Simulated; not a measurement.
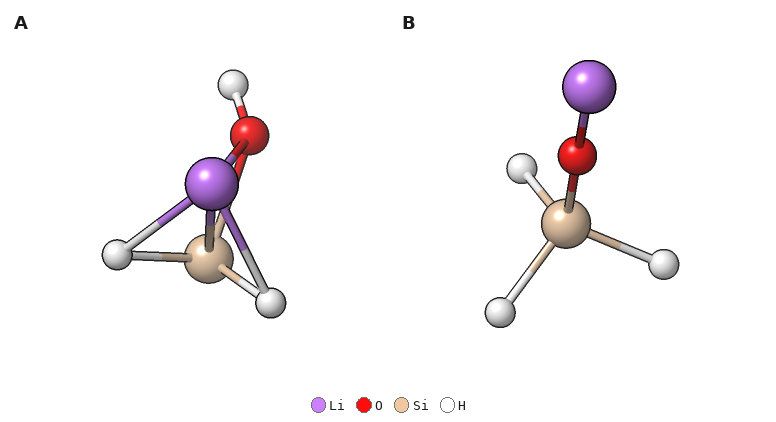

2 stationary structures of one formula. Geometries: PBE0-D4/def2-TZVP. Electronic energies: RHF-CCSD(T) (frozen core)/def2-TZVPP, without zero-point energy. No frequency run is at hand to confirm each as a minimum.

Question: Which is lowest in energy, and by how much?

Answer: B is lowest (C3v); A lies 129.9 kJ/mol above it (C1).

Give E(B) − E(A) in kJ/mol at these levels too: PBE0-D4/def2-TZVPP; RHF-CCSD(T) (frozen core)/def2-TZVPP; B3LYP-D4/def2-TZVPP; ωB97M-V/def2-TZVPP; PBE-D4/def2-TZVPP; r2SCAN-D4/def2-TZVPP; PBE0-D4/def2-TZVP.

| level | E(B) − E(A) (kJ/mol) |
| --- | --- |
| PBE0-D4/def2-TZVPP | −118.8 |
| RHF-CCSD(T) (frozen core)/def2-TZVPP | −129.9 |
| B3LYP-D4/def2-TZVPP | −131.6 |
| ωB97M-V/def2-TZVPP | −121.3 |
| PBE-D4/def2-TZVPP | −110.7 |
| r2SCAN-D4/def2-TZVPP | −131.2 |
| PBE0-D4/def2-TZVP | −123.4 |

Run times: 14 timed runs behind this (inputs of 6 atoms) took 0.4 to 4.7 s of wall time each (median 0.78 s), on 2 threads of AMD EPYC 9B45. The hosts were shared, so the times are rough. The program was a development build.
